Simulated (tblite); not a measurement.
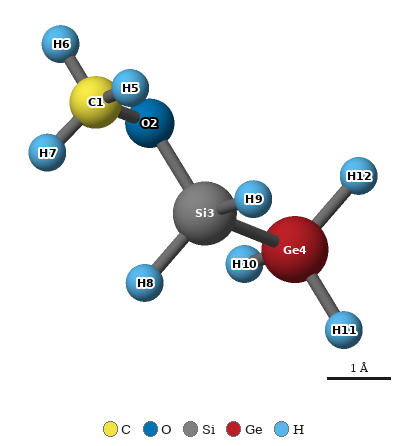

The structure as given in the input (ball-and-stick view, seen at a tilt; atoms are numbered from 1 in the order of the input). Sticks mark near contacts.

**Geometry relaxation of CH₈GeOSi**

- system: CH₈GeOSi, SMILES CO[SiH2][GeH3]
- method: GFN2-xTB geometry optimisation, gas phase (tblite 0.8.0)

### Input
```
{"job": {"xc": "GFN2-xTB", "basis": "xTB", "kind": "relax"}, "charge": 0, "multiplicity": 1}
C     -2.201400     0.172400     0.395900
O     -0.874200     0.304700     0.789700
Si     0.155600    -0.190000    -0.511200
Ge     2.360300     0.017000     0.113000
H     -2.468400    -0.883300     0.164900
H     -2.864300     0.486800     1.237700
H     -2.441300     0.847900    -0.466000
H     -0.090400     0.680700    -1.677100
H     -0.124700    -1.590500    -0.867800
H      2.656300     1.482900     0.498200
H      3.271800    -0.427100    -1.054200
H      2.621900    -0.902100     1.350900
```

The first line tells a small driver script what to run in tblite; the rest is the geometry in Å.

Hardware: 1 CPU thread, shared host.

Launch command:
```bash
OMP_NUM_THREADS=1 python <driver script> task.json out
```

### Output
```
step      E/eV     max force
  0    -380.06068    2.605
  1    -380.22291    1.527
  2    -380.31480    1.303
  3    -380.35239    0.681
  4    -380.40185    0.471
  5    -380.41814    0.400
  6    -380.44535    0.375
  7    -380.46050    0.302
  8    -380.47876    0.422
  9    -380.48862    0.299
 10    -380.49554    0.269
 11    -380.50090    0.225
 12    -380.50756    0.291
 13    -380.51241    0.199
 14    -380.51507    0.124
 15    -380.51717    0.127
 16    -380.52005    0.218
 17    -380.52388    0.265
 18    -380.52783    0.206
 19    -380.53081    0.140
 20    -380.53279    0.117
 21    -380.53453    0.146
 22    -380.53640    0.138
 23    -380.53814    0.103
 24    -380.53977    0.112
 25    -380.54139    0.138
 26    -380.54292    0.118
 27    -380.54416    0.083
 28    -380.54503    0.072
 29    -380.54566    0.063
 30    -380.54627    0.070
 31    -380.54706    0.080
 32    -380.54824    0.109
 33    -380.54982    0.116
 34    -380.55147    0.094
 35    -380.55277    0.093
 36    -380.55381    0.101
 37    -380.55487    0.114
 38    -380.55600    0.112
 39    -380.55695    0.077
 40    -380.55751    0.065
 41    -380.55778    0.042
 42    -380.55793    0.036
 43    -380.55793    0.036
 44    -380.55799    0.022
 45    -380.55807    0.015
 46    -380.55810    0.016
 47    -380.55814    0.011
 48    -380.55816    0.011
 49    -380.55817    0.011
 50    -380.55818    0.008
 51    -380.55819    0.007
 52    -380.55819    0.005
 53    -380.55820    0.004
```

### Trajectory as extended XYZ (Å, eV, eV/Å), 12 frames, from step=0 to step=53
```
12
Properties=species:S:1:pos:R:3:forces:R:3 step=0 energy=-380.06068
C    -2.2014    0.1724    0.3959   -1.2070   0.3950   0.4600
O    -0.8742    0.3047    0.7897    1.1110  -0.8840  -2.1840
Si    0.1556   -0.1900   -0.5112   -0.5900   0.5560   1.2180
Ge    2.3603    0.0170    0.1130   -0.1280  -0.0300   0.5240
H    -2.4684   -0.8833    0.1649    0.1970   0.6800  -0.0940
H    -2.8643    0.4868    1.2377    0.5020  -0.1370  -0.3920
H    -2.4413    0.8479   -0.4660    0.1580  -0.7100   0.5170
H    -0.0904    0.6807   -1.6771   -0.1960  -0.1560   0.0910
H    -0.1247   -1.5905   -0.8678   -0.1950   0.1370  -0.0150
H     2.6563    1.4829    0.4982    0.2860  -0.6650  -0.1140
H     3.2718   -0.4271   -1.0542   -0.2050   0.2530   0.6300
H     2.6219   -0.9021    1.3509    0.2670   0.5610  -0.6410
12
Properties=species:S:1:pos:R:3:forces:R:3 step=4 energy=-380.40185
C    -2.2249    0.1798    0.4077   -0.1650   0.0120  -0.0430
O    -0.8672    0.2603    0.6822    0.4600   0.0250   0.1000
Si    0.1606   -0.1817   -0.5006   -0.2770  -0.0240  -0.0390
Ge    2.3321    0.0173    0.1455   -0.0500   0.0840  -0.0180
H    -2.4702   -0.8435    0.1526   -0.2720  -0.2600  -0.0600
H    -2.8322    0.4946    1.2541    0.2160   0.0570   0.1560
H    -2.4480    0.8084   -0.4468   -0.2560   0.1480  -0.1830
H    -0.1082    0.6587   -1.6651   -0.0730   0.0280  -0.2180
H    -0.1415   -1.5645   -0.8697   -0.0720  -0.1310  -0.1380
H     2.6952    1.4207    0.4921    0.2650  -0.0270   0.0770
H     3.2447   -0.3982   -0.9797   -0.0690   0.0870   0.2370
H     2.6608   -0.8526    1.3016    0.2920   0.0000   0.1310
12
Properties=species:S:1:pos:R:3:forces:R:3 step=9 energy=-380.48862
C    -2.2361    0.1766    0.3996   -0.0210   0.0020   0.0400
O    -0.8609    0.2466    0.6511   -0.2500  -0.0400  -0.1550
Si    0.1291   -0.1960   -0.5472    0.1810  -0.0880  -0.2210
Ge    2.2917    0.0336    0.1851    0.1240   0.0060   0.0850
H    -2.5318   -0.8489    0.1493    0.0110   0.1280   0.1320
H    -2.7549    0.5096    1.2945   -0.0990  -0.0020   0.0200
H    -2.5086    0.8114   -0.4506    0.0170  -0.0060   0.1610
H    -0.1382    0.6504   -1.7209    0.0130  -0.0800  -0.0370
H    -0.1711   -1.5889   -0.9145    0.0150   0.0330  -0.0870
H     2.7923    1.3978    0.5175    0.0010   0.0930   0.0860
H     3.2297   -0.3690   -0.9035    0.0170  -0.0470  -0.1230
H     2.7600   -0.8239    1.3137   -0.0100   0.0000   0.0990
12
Properties=species:S:1:pos:R:3:forces:R:3 step=14 energy=-380.51507
C    -2.2538    0.1811    0.4109    0.0190   0.0020  -0.0010
O    -0.8710    0.2286    0.5954    0.0450   0.0090   0.0460
Si    0.1466   -0.2124   -0.5900   -0.0250   0.0360   0.0900
Ge    2.3104    0.0421    0.2109   -0.0290  -0.0110  -0.0470
H    -2.5657   -0.8392    0.1805   -0.0650   0.0040   0.0210
H    -2.7524    0.5168    1.3202    0.0860   0.0070   0.0040
H    -2.5402    0.8247   -0.4229   -0.0790   0.0130   0.0260
H    -0.1404    0.6279   -1.7627    0.0940  -0.0490  -0.0620
H    -0.1730   -1.5987   -0.9621    0.0930  -0.0100  -0.0810
H     2.8228    1.4139    0.5515   -0.0730  -0.0600   0.0070
H     3.2280   -0.3705   -0.9069    0.0030   0.0090   0.0300
H     2.7900   -0.8149    1.3491   -0.0700   0.0500  -0.0330
12
Properties=species:S:1:pos:R:3:forces:R:3 step=19 energy=-380.53081
C    -2.2608    0.1861    0.4236   -0.0350   0.0130   0.0450
O    -0.8724    0.2201    0.5745   -0.0600  -0.0210  -0.0800
Si    0.1549   -0.2172   -0.6004   -0.0590  -0.0450  -0.1190
Ge    2.3076    0.0417    0.2066   -0.0810   0.0000   0.0040
H    -2.6088   -0.8275    0.2116    0.0610   0.0050  -0.0130
H    -2.7198    0.5279    1.3487    0.0270   0.0320   0.1010
H    -2.5870    0.8373   -0.3908    0.0760  -0.0150  -0.0090
H    -0.0926    0.5859   -1.8091    0.0430   0.0330   0.0190
H    -0.1250   -1.5989   -1.0260    0.0440  -0.0070   0.0410
H     2.8031    1.4035    0.5763   -0.0280   0.0670  -0.0320
H     3.2314   -0.3692   -0.9006    0.0420   0.0100   0.0210
H     2.7706   -0.7904    1.3596   -0.0290  -0.0720   0.0230
12
Properties=species:S:1:pos:R:3:forces:R:3 step=24 energy=-380.53977
C    -2.2711    0.1926    0.4422    0.0800  -0.0160  -0.0390
O    -0.8778    0.2089    0.5407    0.0200   0.0040   0.0260
Si    0.1486   -0.2283   -0.6314    0.0690  -0.0080  -0.0320
Ge    2.2882    0.0421    0.2067    0.0350   0.0020   0.0470
H    -2.6229   -0.8206    0.2311   -0.0290   0.0460   0.0590
H    -2.6886    0.5416    1.3895    0.0410  -0.0370  -0.0970
H    -2.5992    0.8445   -0.3715   -0.0330   0.0060   0.0690
H    -0.0527    0.5783   -1.8408   -0.0380   0.0490  -0.0320
H    -0.0851   -1.6139   -1.0547   -0.0400  -0.0570   0.0090
H     2.7759    1.4125    0.5779   -0.0470  -0.0120  -0.0260
H     3.2424   -0.3627   -0.8832   -0.0080   0.0210   0.0520
H     2.7435   -0.7958    1.3674   -0.0510   0.0020  -0.0360
12
Properties=species:S:1:pos:R:3:forces:R:3 step=28 energy=-380.54503
C    -2.2617    0.1945    0.4478    0.0210  -0.0020  -0.0040
O    -0.8677    0.2003    0.5186    0.0190  -0.0150  -0.0320
Si    0.1556   -0.2376   -0.6592   -0.0200  -0.0110  -0.0200
Ge    2.2787    0.0434    0.2135   -0.0350  -0.0040  -0.0390
H    -2.6365   -0.8123    0.2532    0.0210  -0.0140  -0.0070
H    -2.6597    0.5446    1.4005    0.0480   0.0080   0.0110
H    -2.6118    0.8526   -0.3500    0.0150   0.0070  -0.0090
H    -0.0382    0.5856   -1.8650   -0.0380  -0.0480   0.0360
H    -0.0708   -1.6345   -1.0674   -0.0370   0.0620  -0.0040
H     2.7483    1.4184    0.5725   -0.0190   0.0210   0.0350
H     3.2490   -0.3530   -0.8580    0.0430  -0.0070  -0.0120
H     2.7159   -0.8027    1.3674   -0.0170   0.0020   0.0440
12
Properties=species:S:1:pos:R:3:forces:R:3 step=33 energy=-380.54982
C    -2.2454    0.1959    0.4525   -0.0140   0.0110   0.0330
O    -0.8516    0.1881    0.4891   -0.0420   0.0380   0.0790
Si    0.1592   -0.2495   -0.6920    0.0220   0.0010   0.0040
Ge    2.2656    0.0421    0.2061    0.0820  -0.0050   0.0580
H    -2.6376   -0.8089    0.2726    0.0400   0.0470  -0.0170
H    -2.6022    0.5517    1.4192   -0.0210  -0.0030   0.0090
H    -2.6147    0.8630   -0.3313    0.0490  -0.0490   0.0080
H    -0.0454    0.5732   -1.8856   -0.0370   0.0300  -0.1000
H    -0.0780   -1.6378   -1.0912   -0.0380  -0.0900  -0.0620
H     2.7031    1.4281    0.5856   -0.0230  -0.0530   0.0100
H     3.2768   -0.3454   -0.8347    0.0120   0.0100   0.0260
H     2.6714   -0.8012    1.3836   -0.0300   0.0640  -0.0480
12
Properties=species:S:1:pos:R:3:forces:R:3 step=38 energy=-380.55600
C    -2.2183    0.2013    0.4685    0.0290   0.0020  -0.0030
O    -0.8255    0.1823    0.4715    0.0900  -0.0130  -0.0280
Si    0.1605   -0.2651   -0.7335   -0.0500   0.0020  -0.0060
Ge    2.2586    0.0386    0.1990   -0.0830  -0.0010  -0.0750
H    -2.6222   -0.7965    0.2897    0.0110  -0.0450   0.0300
H    -2.5443    0.5592    1.4444   -0.0690   0.0010   0.0050
H    -2.5983    0.8641   -0.3107    0.0130   0.0520  -0.0060
H    -0.0723    0.5606   -1.9299    0.0070  -0.0420   0.0220
H    -0.1047   -1.6563   -1.1344    0.0080   0.0440  -0.0090
H     2.6392    1.4282    0.6069    0.0170   0.0120   0.0000
H     3.3209   -0.3322   -0.7951    0.0030   0.0140   0.0370
H     2.6077   -0.7849    1.3975    0.0230  -0.0260   0.0330
12
Properties=species:S:1:pos:R:3:forces:R:3 step=43 energy=-380.55793
C    -2.2051    0.2026    0.4720   -0.0110  -0.0030  -0.0040
O    -0.8109    0.1833    0.4740   -0.0340   0.0010   0.0110
Si    0.1549   -0.2686   -0.7438    0.0080   0.0020   0.0060
Ge    2.2486    0.0366    0.1906    0.0110   0.0020   0.0320
H    -2.6076   -0.7972    0.2941    0.0190  -0.0060   0.0130
H    -2.5433    0.5590    1.4456    0.0090  -0.0010  -0.0140
H    -2.5830    0.8670   -0.3083    0.0140   0.0140   0.0110
H    -0.0846    0.5555   -1.9361   -0.0030  -0.0100  -0.0150
H    -0.1170   -1.6563   -1.1427   -0.0020   0.0000  -0.0160
H     2.6232    1.4268    0.6091   -0.0010  -0.0010  -0.0130
H     3.3339   -0.3267   -0.7798   -0.0060   0.0040   0.0070
H     2.5920   -0.7826    1.3994   -0.0040  -0.0020  -0.0170
12
Properties=species:S:1:pos:R:3:forces:R:3 step=48 energy=-380.55816
C    -2.2060    0.2023    0.4715    0.0050   0.0020   0.0050
O    -0.8123    0.1829    0.4745    0.0050   0.0020   0.0030
Si    0.1552   -0.2681   -0.7425   -0.0010  -0.0030  -0.0070
Ge    2.2486    0.0372    0.1933   -0.0060   0.0010   0.0020
H    -2.6055   -0.7990    0.2957   -0.0020   0.0100  -0.0030
H    -2.5432    0.5593    1.4448   -0.0030  -0.0010   0.0010
H    -2.5815    0.8695   -0.3075   -0.0010  -0.0100   0.0020
H    -0.0848    0.5527   -1.9379    0.0010  -0.0060  -0.0010
H    -0.1171   -1.6550   -1.1455    0.0010   0.0040  -0.0050
H     2.6235    1.4279    0.6071    0.0010   0.0040   0.0000
H     3.3324   -0.3259   -0.7782   -0.0020   0.0000   0.0000
H     2.5921   -0.7845    1.3986    0.0010  -0.0040   0.0030
12
Properties=species:S:1:pos:R:3:forces:R:3 step=53 energy=-380.55820
C    -2.2053    0.2025    0.4723   -0.0010   0.0000   0.0000
O    -0.8116    0.1832    0.4750    0.0010   0.0000   0.0000
Si    0.1551   -0.2681   -0.7428    0.0000   0.0000  -0.0010
Ge    2.2478    0.0375    0.1944    0.0000   0.0000  -0.0010
H    -2.6054   -0.7981    0.2956    0.0000  -0.0020   0.0010
H    -2.5436    0.5593    1.4452    0.0020   0.0010   0.0030
H    -2.5812    0.8687   -0.3071    0.0010   0.0020  -0.0010
H    -0.0848    0.5510   -1.9390    0.0000   0.0000  -0.0020
H    -0.1170   -1.6544   -1.1474    0.0000  -0.0010  -0.0020
H     2.6237    1.4287    0.6066   -0.0010  -0.0010   0.0020
H     3.3313   -0.3256   -0.7776   -0.0020   0.0000   0.0000
H     2.5922   -0.7855    1.3988   -0.0010   0.0020   0.0020
```

### Results in brief

```csv
quantity,value
outcome,converged
total energy,−380.5582 eV
peak memory,0.79 GiB
```

The GFN2-xTB geometry optimisation behind this (12 atoms in its input) took 0.19 s of wall time on one thread of Arm Neoverse V2. The machine was shared with other jobs, which can slow a run.
